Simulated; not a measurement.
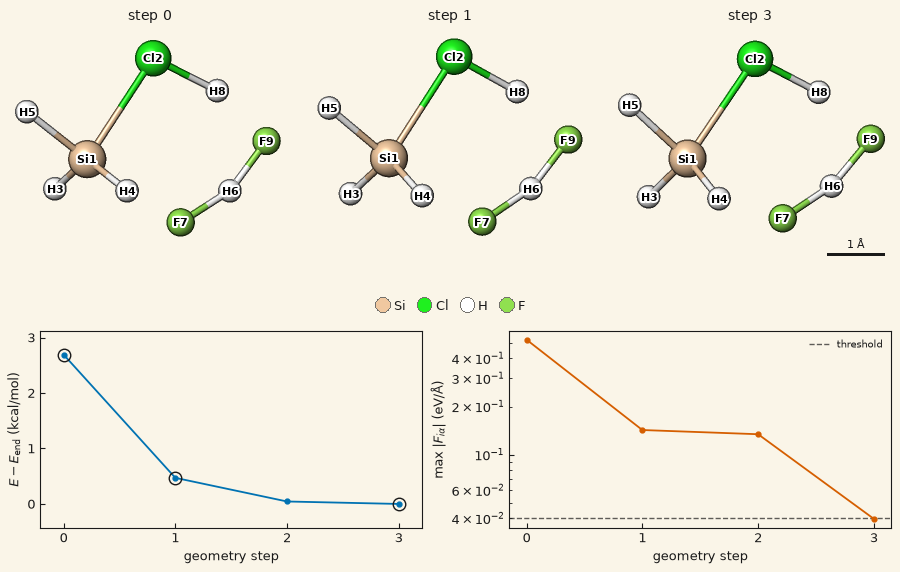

Frames of a constrained relaxation of SiH$_{5}$ClF$_{2}$, marked on the history of the run. A ball-and-stick model, seen at a tilt.

The reaction that was planned forms Si1–F7, H6–F9, Cl2–H8 and breaks Si1–Cl2, H6–F7, H8–F9 (atoms numbered from 1 in input order).

All numbers below come from an electronic-structure code, RKS PBE0-D4/def2-SVP. (held fixed: the distance between atoms 1 (Si) and 7 (F), the distance between atoms 6 (H) and 9 (F), the distance between atoms 2 (Cl) and 8 (H), the distance between atoms 1 (Si) and 2 (Cl), the distance between atoms 6 (H) and 7 (F), the distance between atoms 8 (H) and 9 (F), counting from 1; force threshold 0.04 eV/Å; at most 150 steps)

> Describe the path.

The energy falls by 2.69 kcal/mol in 3 geometry steps. Largest force component left free by the constraints: 0.52 eV/Å at the start, 0.04 eV/Å at the end. The largest moves after the best rigid fit, 0.20 Å, are those of H3 and H4. By element the largest moves are H 0.20 Å, F 0.09 Å, Cl 0.04 Å, Si 0.01 Å. Near-neighbour distances that change, for instance: Si1–H3 1.447 → 1.481 Å, Si1–H5 1.480 → 1.503 Å. Bond angles that change, for instance: H3–Si1–H4 135.7° → 124.1°, Cl2–Si1–H3 105.6° → 113.5°, F7–H6–F9 159.3° → 163.5°. From step 0 to 1: H atoms move most (0.13 Å), energy −2.22 kcal/mol. From step 1 to 3: H atoms move most (0.08 Å), energy −0.47 kcal/mol.

Cost: the PBE0-D4/def2-SVP run behind this (9 atoms in its input) needed 11 s of wall time on 4 threads of Intel Xeon at 2.7 GHz. Launch command: `dft run in.yaml --threads 4 --pin off --events-out ev --progress --plain --max-ram 9574MiB`. The host was shared with other jobs. The program was a development build.
